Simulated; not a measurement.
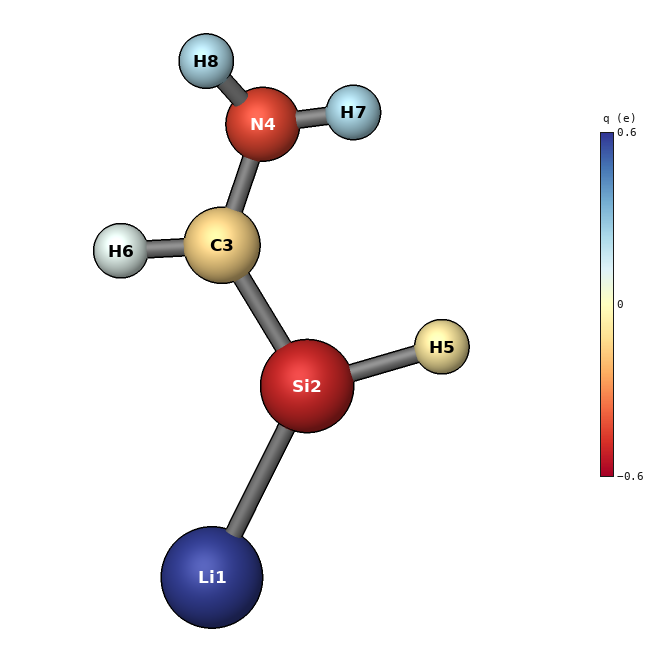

Atoms are coloured by their Mulliken charges. Computed geometry: PBE0-D4/def2-TZVP optimisation. No frequency run is at hand to confirm it as a minimum. Properties computed with RKS PBE0-D4/def2-TZVP.

### Which atom carries the highest charge (most positive or least negative)?

Li1 (0.58 e).

### And the lowest?

Si2 (−0.50 e).

List the Mulliken charges.

```tsv
atom	value (e)
Li1	0.58
Si2	−0.50
C3	−0.14
N4	−0.43
H5	−0.08
H6	0.10
H7	0.24
H8	0.23
```

Mulliken values depend strongly on the basis set and can even reverse the polarity of a bond.

Cost: the PBE0-D4/def2-TZVP run behind this (8 atoms in its input) took 36 s of wall time on 2 threads of Arm Neoverse V1. The host was shared, and the program was a development build.
